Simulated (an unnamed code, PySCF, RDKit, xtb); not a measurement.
# C4H9FN2Si: which of the isomers drawn lies lowest?, part 2 of 3

A sample of isomers of C4H9FN2Si is drawn. Aim: find which of them has the lowest free energy at 298.15 K, then its properties. The sample is small against all isomers, and the most stable one of this formula need not be in it.

xtb, the unnamed code and PySCF; isolated molecules. The steps go on from the part before.

## 7. Are they minima? Harmonic frequencies

The lowest few in one piece go on as finalists. In this search the thermal terms come from GFN2-xTB at its own nearest minimum. The first, c607a:

File start.xyz:

```xyz
17
c607a
C     -3.127107     1.761336     1.808838
C     -2.389133     0.554252     1.473684
C     -1.770937    -0.453133     1.202455
C     -1.011717    -1.656806     0.846320
F      1.910895    -1.954108     1.665602
N      0.053142    -1.440045    -0.112645
N      2.648000    -1.461905    -1.026429
Si     1.674443    -1.065729     0.314441
H     -2.624418     2.656255     1.409450
H     -4.147061     1.736953     1.393911
H     -3.211384     1.885977     2.899885
H     -0.566866    -2.088724     1.757507
H     -1.713282    -2.422734     0.468736
H     -0.274798    -1.108454    -1.013616
H      2.038781     0.318476     0.715615
H      2.547454    -2.349207    -1.505397
H      3.569473    -1.060623    -1.149133
```

The run is started by

```bash
xtb start.xyz --gfn 2 --ohess tight
```

What it wrote, shortened:

```text
[...]
         ::                     SUMMARY                     ::
         :::::::::::::::::::::::::::::::::::::::::::::::::::::
         :: total energy             -25.500359434103 Eh    ::
         :: gradient norm              0.000415666854 Eh/a0 ::
         :: HOMO-LUMO gap              5.922719689760 eV    ::
         ::.................................................::
         :: SCC energy               -25.864787941249 Eh    ::
         :: -> isotropic ES            0.051775474717 Eh    ::
         :: -> anisotropic ES          0.004391812913 Eh    ::
         :: -> anisotropic XC          0.009699641177 Eh    ::
         :: -> dispersion             -0.010839731742 Eh    ::
         :: repulsion energy           0.364428507145 Eh    ::
         :: add. restraining           0.000000000000 Eh    ::
         :: total charge              -0.000000000000 e     ::
         :::::::::::::::::::::::::::::::::::::::::::::::::::::
[...]
          | TOTAL ENERGY              -25.500359434108 Eh   |
          | TOTAL ENTHALPY            -25.360826356360 Eh   |
          | TOTAL FREE ENERGY         -25.410849648857 Eh   |
          | GRADIENT NORM               0.000415587566 Eh/α |
[...]
```

## 8. Thermal terms of the finalists

As xtb prints them, at 298.15 K, with its own treatment of low modes:

| label | SMILES | spin | lowest mode (cm⁻¹) | zero-point (kcal/mol) | G − E (kcal/mol) |
| --- | --- | --- | --- | --- | --- |
| c607a | CC#CCN[Si@H](N)F | singlet | 16 | 79.7 | 56.2 |
| c761b | C=N[Si@H](F)NC1CC1 | singlet | 34 | 80.2 | 57.7 |
| c445b | C#CCN(C)[Si@H](N)F | singlet | 50 | 79.4 | 56.7 |

## 9. The final energy

Each finalist gets a single point at CCSD(T)/def2-SVP + MP2/def2-TZVPP - MP2/def2-SVP.

c607a, CCSD(T)/def2-SVP:

File input.yaml:

```yaml
crystal:
  periodic: [false, false, false]
  atoms:
    - {symbol: C, position_ang: [-3.127107, 1.761336, 1.808838]}
    - {symbol: C, position_ang: [-2.389133, 0.554252, 1.473684]}
    - {symbol: C, position_ang: [-1.770937, -0.453133, 1.202455]}
    - {symbol: C, position_ang: [-1.011717, -1.656806, 0.846320]}
    - {symbol: F, position_ang: [1.910895, -1.954108, 1.665602]}
    - {symbol: "N", position_ang: [0.053142, -1.440045, -0.112645]}
    - {symbol: N, position_ang: [2.648000, -1.461905, -1.026429]}
    - {symbol: Si, position_ang: [1.674443, -1.065729, 0.314441]}
    - {symbol: H, position_ang: [-2.624418, 2.656255, 1.409450]}
    - {symbol: H, position_ang: [-4.147061, 1.736953, 1.393911]}
    - {symbol: H, position_ang: [-3.211384, 1.885977, 2.899885]}
    - {symbol: H, position_ang: [-0.566866, -2.088724, 1.757507]}
    - {symbol: H, position_ang: [-1.713282, -2.422734, 0.468736]}
    - {symbol: H, position_ang: [-0.274798, -1.108454, -1.013616]}
    - {symbol: H, position_ang: [2.038781, 0.318476, 0.715615]}
    - {symbol: H, position_ang: [2.547454, -2.349207, -1.505397]}
    - {symbol: H, position_ang: [3.569473, -1.060623, -1.149133]}
basis:
  gaussian:
    orbitals: def2-SVP
correlation:
  method: ccsd_t
  frozen_orbitals: {F: 1, H: 0, C: 1, "N": 1, Si: 5}
```

The run is started by

```bash
dft run input.yaml --threads 4 --pin off --max-ram 7830MiB --events-out events.jsonl --progress --plain --runs-dir runs
```

What it wrote, shortened:

```text
Warning: RAYON_NUM_THREADS=4 ignored (pool sized by the plan → 4); use --threads N
Functional definition: HF
  name "HF"
[...]
1634 factors; integrals over basis functions are off by at most 1.2e-3 eV
[...]
mean field -17787.57865735 eV, -653.6814588039 hartree, gradient 1.3e-6 eV, S^2 0.000000; 0 other end points of the search recorded, 0 dependent functions left out
12 core orbitals not correlated: weight in the atoms' cores, before any rotation towards them, 1.000 or more for the frozen orbitals, at most 0.000 for the correlated occupied ones
reference -17787.57865735 eV, -653.6814588039 hartree; 23, 23 occupied and 126, 126 virtual orbitals, 1634 factors
second order -31.15066505 eV of doubles, -0.00000000 eV of singles
cycle   1  -31.88731786 eV  change   -7.4e-1 eV  update   1.3e-1
[...]
cycle   8  -32.88518005 eV  change   -3.3e-6 eV  update   5.0e-5
perturbative correction -0.98289923 eV, -0.0361208806 hartree
Total energy: -17821.44673663 eV, -654.9260877608 hartree
```

It took 44 s on 4 threads of Arm Neoverse V2, shared host; peak memory 1.8 GiB.

## 10. c607a at MP2/def2-TZVPP

Changes to input.yaml since step 9:

```diff
@@ -9,3 +9,3 @@
     - {symbol: "N", position_ang: [0.053142, -1.440045, -0.112645]}
-    - {symbol: N, position_ang: [2.648000, -1.461905, -1.026429]}
+    - {symbol: "N", position_ang: [2.648000, -1.461905, -1.026429]}
     - {symbol: Si, position_ang: [1.674443, -1.065729, 0.314441]}
@@ -22,5 +22,6 @@
   gaussian:
-    orbitals: def2-SVP
+    orbitals: def2-TZVPP
+total_charge: 0
 correlation:
-  method: ccsd_t
+  method: mp2
   frozen_orbitals: {F: 1, H: 0, C: 1, "N": 1, Si: 5}
```

The run is started by

```bash
dft run input.yaml --threads 4 --pin off --max-ram 7830MiB --events-out events.jsonl --progress --plain --runs-dir runs
```

What it wrote, shortened:

```text
Warning: RAYON_NUM_THREADS=4 ignored (pool sized by the plan → 4); use --threads N
Functional definition: HF
  name "HF"
[...]
2289 factors; integrals over basis functions are off by at most 1.1e-3 eV
[...]
mean field -17802.37304567 eV, -654.2251425465 hartree, gradient 5.3e-6 eV, S^2 0.000000; 0 other end points of the search recorded, 0 dependent functions left out
12 core orbitals not correlated: weight in the atoms' cores, before any rotation towards them, 1.000 or more for the frozen orbitals, at most 0.000 for the correlated occupied ones
reference -17802.37304567 eV, -654.2251425465 hartree; 23, 23 occupied and 350, 350 virtual orbitals, 2289 factors
second order -39.01747355 eV of doubles, -0.00000000 eV of singles
Total energy: -17841.39051922 eV, -655.6590082525 hartree
```

Run time: 8.7 s. Hardware: 4 threads of Arm Neoverse V2, shared host; peak memory 1.4 GiB.

## 11. c761b at CCSD(T)/def2-SVP

File input.yaml:

```yaml
crystal:
  periodic: [false, false, false]
  atoms:
    - {symbol: C, position_ang: [-0.249429, 2.263185, -1.905763]}
    - {symbol: C, position_ang: [-0.536934, -0.648683, 2.321526]}
    - {symbol: C, position_ang: [-1.011230, -0.477659, 3.736288]}
    - {symbol: C, position_ang: [-1.931112, -1.058165, 2.704213]}
    - {symbol: F, position_ang: [-2.746296, 1.567119, 0.580181]}
    - {symbol: "N", position_ang: [-0.429753, 2.189009, -0.659547]}
    - {symbol: "N", position_ang: [-0.356619, 0.497294, 1.492538]}
    - {symbol: Si, position_ang: [-1.312897, 0.922416, 0.149047]}
    - {symbol: H, position_ang: [0.328751, 3.099932, -2.342108]}
    - {symbol: H, position_ang: [-0.634894, 1.528547, -2.646738]}
    - {symbol: H, position_ang: [-1.668302, -0.248905, -0.696849]}
    - {symbol: H, position_ang: [0.382459, 1.134514, 1.770726]}
    - {symbol: H, position_ang: [0.169616, -1.473428, 2.154548]}
    - {symbol: H, position_ang: [-0.597716, -1.136989, 4.503677]}
    - {symbol: H, position_ang: [-1.211735, 0.545387, 4.064455]}
    - {symbol: H, position_ang: [-2.753543, -0.425934, 2.358043]}
    - {symbol: H, position_ang: [-2.161412, -2.125605, 2.741144]}
basis:
  gaussian:
    orbitals: def2-SVP
magnetization:
  spin_polarized: false
correlation:
  method: ccsd_t
  frozen_orbitals: {F: 1, H: 0, C: 1, "N": 1, Si: 5}
```

The run is started by

```bash
dft run input.yaml --threads 4 --pin off --max-ram 7830MiB --events-out events.jsonl --progress --plain --runs-dir runs
```

What it wrote, shortened:

```text
Warning: RAYON_NUM_THREADS=4 ignored (pool sized by the plan → 4); use --threads N
Functional definition: HF
  name "HF"
[...]
1627 factors; integrals over basis functions are off by at most 1.6e-3 eV
[...]
mean field -17787.23854710 eV, -653.6689599827 hartree, gradient 1.9e-6 eV, S^2 0.000000; 0 other end points of the search recorded, 0 dependent functions left out
12 core orbitals not correlated: weight in the atoms' cores, before any rotation towards them, 1.000 or more for the frozen orbitals, at most 0.000 for the correlated occupied ones
reference -17787.23854710 eV, -653.6689599827 hartree; 23, 23 occupied and 126, 126 virtual orbitals, 1627 factors
second order -31.22719376 eV of doubles, -0.00000000 eV of singles
cycle   1  -32.03708072 eV  change   -8.1e-1 eV  update   1.2e-1
[...]
cycle   9  -33.02566691 eV  change   -6.5e-6 eV  update   5.1e-5
perturbative correction -1.00222446 eV, -0.0368310696 hartree
Total energy: -17821.26643847 eV, -654.9194619256 hartree
```

Wall time 45 s (4 threads of Arm Neoverse V2, shared host); peak memory 1.8 GiB.

## 12. The ranking

Energies in kcal/mol from c607a; G adds the thermal terms to the CCSD(T)/def2-SVP + MP2/def2-TZVPP - MP2/def2-SVP energy. The columns left of the relaxed level are at the tight-binding geometries.

| label | SMILES | spin | GFN2-xTB | HF/STO-3G | r2SCAN-D4/def2-SVP | PBE0-D3(BJ)/def2-SVP | HF/def2-SVP | MP2/def2-SVP | CCSD(T)/def2-SVP + MP2/def2-TZVPP - MP2/def2-SVP | G | share at equilibrium | T1 |
| --- | --- | --- | --- | --- | --- | --- | --- | --- | --- | --- | --- | --- |
| c607a | CC#CCN[Si@H](N)F | singlet | 0.0 | 0.0 | 0.0 | 0.0 | 0.0 | 0.0 | 0.0 | 0.0 | 100.0 % | 0.011 |
| c761b | C=N[Si@H](F)NC1CC1 | singlet | -1.8 | 3.4 | 4.7 | 1.5 | 7.8 | 6.1 | 8.6 | 10.1 | < 0.1 % | 0.011 |
| c445b | C#CCN(C)[Si@H](N)F | singlet | 5.6 | 9.0 | 12.0 | 12.0 | 13.3 | 10.6 | 11.0 | 11.6 | < 0.1 % | 0.012 |

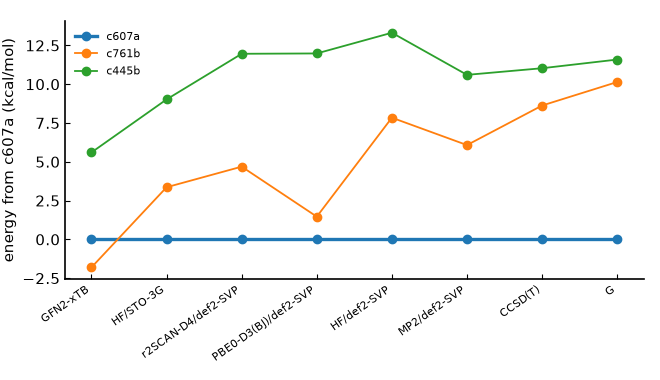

The finalists at each level, measured from c607a.

Lowest found: c607a, `CC#CCN[Si@H](N)F`, a singlet. Bond lengths: C1–C2 1.454 Å, C2–C3 1.213 Å, C3–C4 1.467 Å, C4–N6 1.449 Å, F5–Si8 1.634 Å, N6–Si8 1.718 Å, N7–Si8 1.704 Å, C1–H9 1.101 Å, C1–H10 1.101 Å, C1–H11 1.101 Å, C4–H12 1.102 Å, C4–H13 1.105 Å, N6–H14 1.015 Å, Si8–H15 1.487 Å, N7–H16 1.013 Å, N7–H17 1.013 Å. Some angles: C1–C2–C3 179.6°, C2–C3–C4 178.7°, C3–C4–N6 114.7°, C4–N6–Si8 124.2°, F5–Si8–N6 102.9°, F5–Si8–N7 116.2°, N6–Si8–N7 107.0°, C2–C1–H9 111.1°, C2–C1–H10 111.4°, C2–C1–H11 111.2°.

```xyz
17

C    -3.1271    1.7613    1.8088
C    -2.3891    0.5543    1.4737
C    -1.7709   -0.4531    1.2025
C    -1.0117   -1.6568    0.8463
F     1.9109   -1.9541    1.6656
N     0.0531   -1.4400   -0.1126
N     2.6480   -1.4619   -1.0264
Si    1.6744   -1.0657    0.3144
H    -2.6244    2.6563    1.4095
H    -4.1471    1.7370    1.3939
H    -3.2114    1.8860    2.8999
H    -0.5669   -2.0887    1.7575
H    -1.7133   -2.4227    0.4687
H    -0.2748   -1.1085   -1.0136
H     2.0388    0.3185    0.7156
H     2.5475   -2.3492   -1.5054
H     3.5695   -1.0606   -1.1491
```

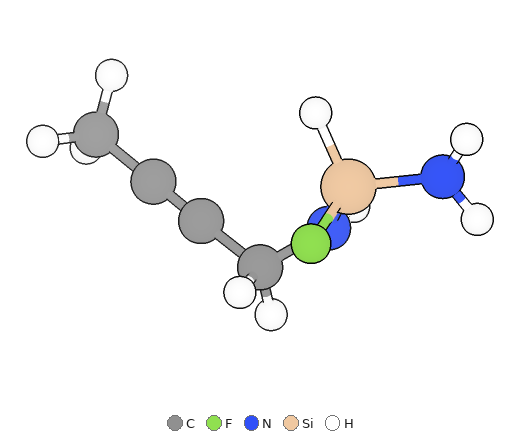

The lowest structure found, seen from a chosen angle (carbon grey, fluorine green, nitrogen blue, silicon light orange, hydrogen white).

## 13. Density, orbitals and dipole (PBE0/def2-SVPD)

File input.yaml:

```yaml
crystal:
  periodic: [false, false, false]
  atoms:
    - {symbol: C, position_ang: [-3.127107, 1.761336, 1.808838]}
    - {symbol: C, position_ang: [-2.389133, 0.554252, 1.473684]}
    - {symbol: C, position_ang: [-1.770937, -0.453133, 1.202455]}
    - {symbol: C, position_ang: [-1.011717, -1.656806, 0.846320]}
    - {symbol: F, position_ang: [1.910895, -1.954108, 1.665602]}
    - {symbol: "N", position_ang: [0.053142, -1.440045, -0.112645]}
    - {symbol: N, position_ang: [2.648000, -1.461905, -1.026429]}
    - {symbol: Si, position_ang: [1.674443, -1.065729, 0.314441]}
    - {symbol: H, position_ang: [-2.624418, 2.656255, 1.409450]}
    - {symbol: H, position_ang: [-4.147061, 1.736953, 1.393911]}
    - {symbol: H, position_ang: [-3.211384, 1.885977, 2.899885]}
    - {symbol: H, position_ang: [-0.566866, -2.088724, 1.757507]}
    - {symbol: H, position_ang: [-1.713282, -2.422734, 0.468736]}
    - {symbol: H, position_ang: [-0.274798, -1.108454, -1.013616]}
    - {symbol: H, position_ang: [2.038781, 0.318476, 0.715615]}
    - {symbol: H, position_ang: [2.547454, -2.349207, -1.505397]}
    - {symbol: H, position_ang: [3.569473, -1.060623, -1.149133]}
basis:
  gaussian:
    orbitals: def2-SVPD
output:
  forces: true
  orbitals: {seedname: orbitals}
hamiltonian:
  xc: pbe0
```

The run is started by

```bash
dft run input.yaml --threads 4 --pin off --max-ram 7830MiB --events-out events.jsonl --progress --plain --runs-dir runs
```

What it wrote, shortened:

```text
Warning: RAYON_NUM_THREADS=4 ignored (pool sized by the plan → 4); use --threads N
Functional definition: PBE0
  name "PBE0"
[...]
2032 factors; their error is unknown
[...]
mean field -17847.11031176 eV, -655.8692067513 hartree, gradient 3.5e-5 eV, S^2 0.000000; 0 other end points of the search recorded, 0 dependent functions left out
[...]
reference -17847.11035689 eV, -655.8692084100 hartree; 35, 35 occupied and 204, 204 virtual orbitals, 2032 factors
[...]
Atom 12 at    -1.713282    -2.422734     0.468736 Å, force     0.044152     0.042821     0.000990 eV/Å
Atom 13 at    -0.274798    -1.108454    -1.013616 Å, force     0.046425    -0.041628     0.082002 eV/Å
Atom 14 at     2.038781     0.318476     0.715615 Å, force    -0.016659    -0.013525     0.021008 eV/Å
Atom 15 at     2.547454    -2.349207    -1.505397 Å, force     0.019762     0.091309     0.016267 eV/Å
Atom 16 at     3.569473    -1.060623    -1.149133 Å, force    -0.095087    -0.039369    -0.003450 eV/Å
Dipole moment:    -0.086318     0.162806    -0.402662 e Å
```

Wall time 6.3 s (4 threads of Arm Neoverse V2, shared host); peak memory 0.88 GiB.

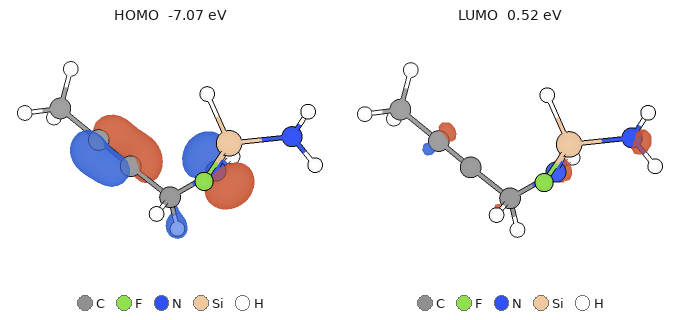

Frontier orbitals of this run, surfaces at ±0.2 Å^-3/2.

## 14. Electronic excitations (TD-PBE0/def2-SVPD)

An in-house driver calls PySCF's response routines at TD-PBE0/def2-SVPD; it has no typed input.

What it wrote:

```text
coarse grid: 14760 points
cycle   1  E = -655.6929050656  dE =  7.833e-01  |g| = 6.853e-01  |ddm| = 7.963e+00
cycle   2  E = -655.6316103401  dE =  6.129e-02  |g| = 9.182e-01  |ddm| = 3.166e+00
cycle   3  E = -655.7896098020  dE = -1.580e-01  |g| = 8.431e-02  |ddm| = 1.452e+00
cycle   4  E = -655.7908206791  dE = -1.211e-03  |g| = 3.276e-02  |ddm| = 2.246e-01
cycle   5  E = -655.7910382922  dE = -2.176e-04  |g| = 9.718e-03  |ddm| = 6.887e-02
cycle   6  E = -655.7910568163  dE = -1.852e-05  |g| = 2.841e-03  |ddm| = 2.314e-02
cycle   7  E = -655.7910585834  dE = -1.767e-06  |g| = 1.022e-03  |ddm| = 8.526e-03
final grid: 138696 points
cycle   8  E = -655.8692491636  dE = -2.459e-05  |g| = 8.502e-03  |ddm| = 1.085e-01
cycle   9  E = -655.8692339074  dE =  1.526e-05  |g| = 1.185e-02  |ddm| = 3.111e-02
cycle  10  E = -655.8692653925  dE = -3.149e-05  |g| = 2.244e-03  |ddm| = 1.751e-02
cycle  11  E = -655.8692666263  dE = -1.234e-06  |g| = 4.180e-04  |ddm| = 3.650e-03
cycle  12  E = -655.8692666664  dE = -4.009e-08  |g| = 1.227e-04  |ddm| = 7.587e-04
cycle  13  E = -655.8692666696  dE = -3.200e-09  |g| = 3.321e-05  |ddm| = 2.209e-04
cycle  14  E = -655.8692666698  dE = -1.949e-10  |g| = 1.054e-05  |ddm| = 7.252e-05
converged SCF energy = -655.8692666698

Static polarisability (au): isotropic 89.970, principal 71.520 79.798 118.593

Singlet excitations
state   eV       nm        f      main configurations
  1   6.2846    197.3   0.00901   H->L 0.36, H-1->L 0.16, H->L+2 0.13
  2   6.4554    192.1   0.03981   H->L 0.40, H-1->L 0.26, H-1->L+4 0.11
  3   6.7094    184.8   0.00662   H->L+1 0.24, H-1->L 0.19, H-1->L+1 0.12
  4   6.7360    184.1   0.00419   H->L+1 0.30, H->L+4 0.23, H-1->L+4 0.16
  5   6.7765    183.0   0.00801   H-1->L+1 0.29, H-1->L+4 0.13, H-2->L 0.13
  6   6.8790    180.2   0.00270   H-2->L 0.28, H->L+1 0.16, H-1->L+1 0.12
  7   7.0339    176.3   0.01346   H->L+2 0.39, H-2->L+1 0.23, H-2->L 0.10
  8   7.2185    171.8   0.05928   H-3->L 0.52, H-3->L+1 0.25

Triplet excitations (Tamm-Dancoff, eV): 5.2398 5.7104 5.7522
```

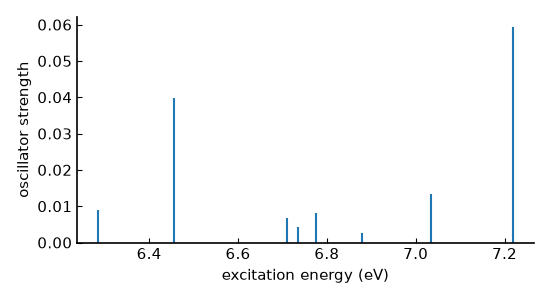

Vertical excitations as sticks.

The roots found:

| excited state | energy (eV) | strength |
| --- | --- | --- |
| 1 | 6.285 | 0.0090 |
| 2 | 6.455 | 0.0398 |
| 3 | 6.709 | 0.0066 |
| 4 | 6.736 | 0.0042 |
| 5 | 6.777 | 0.0080 |
| 6 | 6.879 | 0.0027 |
| 7 | 7.034 | 0.0135 |
| 8 | 7.218 | 0.0593 |

## 15. NMR shieldings (GIAO PBE0/pcSseg-1)

An in-house driver calls PySCF's response routines at GIAO PBE0/pcSseg-1; it has no typed input.

What it wrote:

```text
coarse grid: 14760 points
cycle   1  E = -656.0036937506  dE =  8.483e-01  |g| = 7.334e-01  |ddm| = 4.144e+00
cycle   2  E = -655.9482398863  dE =  5.545e-02  |g| = 9.644e-01  |ddm| = 1.433e+00
cycle   3  E = -656.1069991388  dE = -1.588e-01  |g| = 8.366e-02  |ddm| = 8.149e-01
cycle   4  E = -656.1081169760  dE = -1.118e-03  |g| = 3.270e-02  |ddm| = 1.051e-01
cycle   5  E = -656.1083098660  dE = -1.929e-04  |g| = 9.803e-03  |ddm| = 3.956e-02
cycle   6  E = -656.1083273381  dE = -1.747e-05  |g| = 3.117e-03  |ddm| = 9.841e-03
cycle   7  E = -656.1083292495  dE = -1.911e-06  |g| = 1.320e-03  |ddm| = 3.591e-03
final grid: 138696 points
cycle   8  E = -656.1562186643  dE = -2.665e-05  |g| = 8.979e-03  |ddm| = 3.571e-02
cycle   9  E = -656.1562020207  dE =  1.664e-05  |g| = 1.254e-02  |ddm| = 1.653e-02
cycle  10  E = -656.1562355068  dE = -3.349e-05  |g| = 2.590e-03  |ddm| = 9.471e-03
cycle  11  E = -656.1562371057  dE = -1.599e-06  |g| = 4.473e-04  |ddm| = 2.324e-03
cycle  12  E = -656.1562371494  dE = -4.364e-08  |g| = 1.360e-04  |ddm| = 4.570e-04
cycle  13  E = -656.1562371532  dE = -3.785e-09  |g| = 3.503e-05  |ddm| = 1.231e-04
cycle  14  E = -656.1562371533  dE = -1.810e-10  |g| = 1.168e-05  |ddm| = 3.562e-05
converged SCF energy = -656.1562371533

GIAO shielding tensors (ppm)
atom      isotropic    diamagn.    paramagn.     s11        s22        s33       span
  0 C      179.773     251.916     -72.144    171.937    172.237    195.144     23.207
  1 C      101.580     265.841    -164.261     22.074     24.792    257.875    235.800
  2 C       98.982     265.589    -166.608      4.910     14.178    277.857    272.947
  3 C      151.893     245.138     -93.246    127.489    152.555    175.634     48.145
  4 F      326.601     470.691    -144.090    282.853    315.537    381.413     98.560
  5 N      218.152     328.784    -110.631    189.418    227.809    237.230     47.812
  6 N      229.469     318.861     -89.392    207.463    213.642    267.303     59.840
  7 Si     387.718     880.658    -492.940    354.419    384.937    423.799     69.380
  8 H       29.405      32.476      -3.072     24.320     28.012     35.882     11.562
  9 H       29.451      25.901       3.550     24.389     27.490     36.474     12.086
 10 H       29.422      25.753       3.669     24.339     27.543     36.382     12.043
 11 H       27.568      29.215      -1.647     22.276     29.076     31.352      9.076
 12 H       27.788      27.524       0.264     21.193     27.959     34.213     13.020
 13 H       30.766      37.279      -6.513     22.666     30.509     39.123     16.456
 14 H       26.495      32.607      -6.112     23.031     24.620     31.832      8.801
 15 H       30.269      29.916       0.353     23.620     26.457     40.731     17.110
 16 H       30.221      29.442       0.779     23.939     25.322     41.402     17.463
```

Isotropic shieldings, averaged over atoms that the bond graph makes equivalent (absolute, not shifts):

| atoms | shielding (ppm) |
| --- | --- |
| C1 | 179.8 |
| C2 | 101.6 |
| C3 | 99.0 |
| C4 | 151.9 |
| F5 | 326.6 |
| N6 | 218.2 |
| N7 | 229.5 |
| Si8 | 387.7 |
| H9, H10, H11 | 29.43 |
| H12, H13 | 27.68 |
| H14 | 30.77 |
| H15 | 26.49 |
| H16, H17 | 30.25 |

(Part 2 of 3 ends here.)
